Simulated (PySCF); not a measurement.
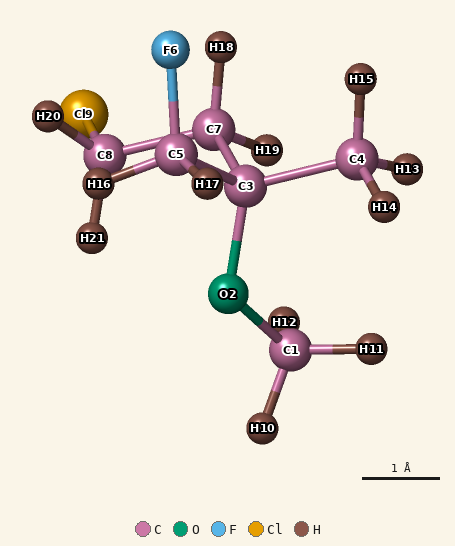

Fig. 1: The input geometry (ball-and-stick view, seen at a tilt; atoms are numbered from 1 in the order of the input).

## C6H12ClFO: single-point calculation

C6H12ClFO, SMILES CO[C@](C)(CF)CCCl, computed with r2SCAN/def2-SVP single-point energy, gas phase (PySCF 2.14.0).

The geometry comes from this level: GFN2-xTB.

### Input
```
{"job": {"xc": "r2SCAN", "basis": "def2-SVP", "kind": "sp"}, "charge": 0, "multiplicity": 1}
C     -0.200281     0.781607     2.082819
O      0.492330    -0.133675     1.262021
C     -0.119480    -0.496075     0.029960
C     -1.536890    -1.053126     0.205192
C      0.799667    -1.620103    -0.481243
F      0.485734    -1.966185    -1.768585
C     -0.154630     0.677509    -0.975045
C      1.210861     1.318464    -1.167901
Cl     1.044083     2.894212    -1.990262
H      0.457271     0.957599     2.932338
H     -1.146899     0.370888     2.445340
H     -0.389102     1.732191     1.575950
H     -2.249667    -0.261308     0.419692
H     -1.552924    -1.776757     1.017260
H     -1.838796    -1.549295    -0.712971
H      1.842996    -1.297210    -0.466608
H      0.682298    -2.515301     0.135261
H     -0.531024     0.304272    -1.927819
H     -0.855824     1.430616    -0.611099
H      1.858890     0.709463    -1.796304
H      1.692466     1.509155    -0.208468
```

The first line tells a small driver script what to run in PySCF; the rest is the geometry in Å.

Launched with:
```bash
OMP_NUM_THREADS=1 python <driver script> task.json out
```

### What the program printed
```
coarse grid: 77544 points
cycle   1  E = -870.2969190922  dE =  6.118e-01  |g| = 7.265e-01  |ddm| = 4.555e+00
cycle   2  E = -870.1627966553  dE =  1.341e-01  |g| = 1.121e+00  |ddm| = 2.069e+00
cycle   3  E = -870.3972153739  dE = -2.344e-01  |g| = 1.423e-01  |ddm| = 1.385e+00
cycle   4  E = -870.4011656771  dE = -3.950e-03  |g| = 4.537e-02  |ddm| = 1.766e-01
cycle   5  E = -870.4015843365  dE = -4.187e-04  |g| = 1.393e-02  |ddm| = 5.774e-02
cycle   6  E = -870.4016186306  dE = -3.429e-05  |g| = 4.896e-03  |ddm| = 2.029e-02
cycle   7  E = -870.4016232202  dE = -4.590e-06  |g| = 8.817e-04  |ddm| = 5.474e-03
final grid: 166272 points
cycle   8  E = -870.4047389626  dE = -1.843e-06  |g| = 2.119e-03  |ddm| = 8.930e-03
cycle   9  E = -870.4047385537  dE =  4.089e-07  |g| = 2.527e-03  |ddm| = 7.013e-03
cycle  10  E = -870.4047399057  dE = -1.352e-06  |g| = 5.847e-04  |ddm| = 3.974e-03
cycle  11  E = -870.4047399771  dE = -7.136e-08  |g| = 4.458e-05  |ddm| = 6.123e-04
cycle  12  E = -870.4047399774  dE = -3.058e-10  |g| = 2.584e-05  |ddm| = 7.308e-05
```

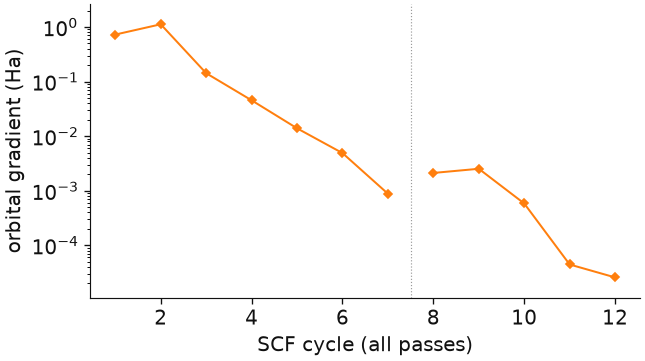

Fig. 2: Convergence of the self-consistent field: orbital gradient against the SCF cycle. The dotted line marks the change from a coarse to the final integration grid. The first 7 cycles use a coarse grid, the final grid takes over at cycle 8, and the field converges after 12 cycles in all.

```
converged SCF energy = -870.4047399774
```

### Summary

- outcome: converged
- total energy: −870.404740 hartree
- HOMO: −6.36 eV
- LUMO: 0.50 eV
- dipole moment: 2.59 D
- hardware: 1 CPU thread, shared host
- wall time: 42 s
- peak memory: 0.57 GiB

Hardware: one thread of Arm Neoverse V1. The machine was shared with other jobs.
